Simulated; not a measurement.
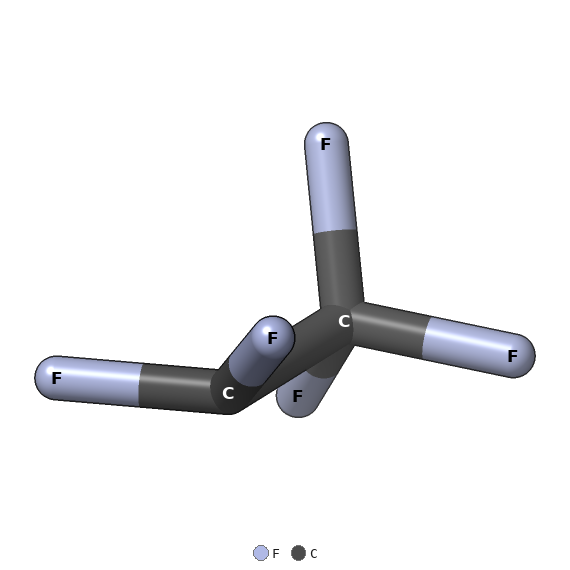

The structure as it stands in the input.

Input:

```yaml
crystal:
  periodic: [false, false, false]
  atoms:
    - {symbol: F, position_ang: [1.564704, -0.877726, 0.484557]}
    - {symbol: C, position_ang: [0.327997, -0.498129, 0.704389]}
    - {symbol: F, position_ang: [-0.464186, -1.512673, 0.959362]}
    - {symbol: C, position_ang: [-0.216727, 0.480141, -0.314955]}
    - {symbol: F, position_ang: [0.596082, 1.524248, -0.412861]}
    - {symbol: F, position_ang: [-1.420548, 0.893610, 0.059574]}
    - {symbol: F, position_ang: [-0.326022, -0.077472, -1.525766]}
basis:
  gaussian: {orbitals: "6-31G*"}
magnetization: {spin_polarized: true, initial_magnetization: 1}
hamiltonian: {xc: {name: BLYP}, dispersion: d3bjatm}
md: {timestep: 2 fs, n_steps: 20, ensemble: nve, temperature: 1500, initial_velocities: maxwell_boltzmann, seed: 801}
```

It was started with:

```sh
dft run in.yaml --threads 2 --pin off --events-out ev --progress --plain --max-ram 32768MiB --backend cpu
```

Output (its end):

```
mean field -15653.58632752 eV, -575.2586871544 hartree, gradient 2.5e-5 eV, S^2 0.751695; 1 other end points of the search recorded, 0 dependent functions left out
the calculation of the forces begins
reference -15653.58648551 eV, -575.2586929605 hartree; 29, 28 occupied and 76, 77 virtual orbitals, 958 factors
md step    20: t =    40.00 fs  T =   931.4 K  F+E_penalty+E_count = -15653.80244438 eV  E_kin = 0.601960 eV  conserved = -15653.20048460 eV  (32 SCF iters, 3 dispersion substeps)
Total energy: -15653.80260237 eV, -575.2666351087 hartree
Atom 0 at     1.461213    -1.072445     0.166078 Å, force    -0.945366     0.632793     0.859688 eV/Å
Atom 1 at     0.342020    -0.444633     0.686103 Å, force     1.593052    -3.567617     1.659463 eV/Å
Atom 2 at    -0.500852    -1.404384     1.284985 Å, force     0.985642     1.747820    -1.120694 eV/Å
Atom 3 at    -0.199486     0.495730    -0.280811 Å, force     2.339864     0.483363    -2.103150 eV/Å
Atom 4 at     0.505320     1.687015    -0.265856 Å, force     0.107395    -0.491125    -0.035582 eV/Å
Atom 5 at    -1.419538     0.738290    -0.085824 Å, force    -4.608016     1.156638     1.229680 eV/Å
Atom 6 at    -0.115879    -0.042164    -1.544543 Å, force     0.527429     0.038129    -0.489404 eV/Å
Dipole moment:    -0.071863     0.025378     0.091754 e Å
```

The run converged.

Cost: the run behind this (7 atoms in its input) took 1.9 min of wall time on 2 threads (processor not recorded). The program was a development build.
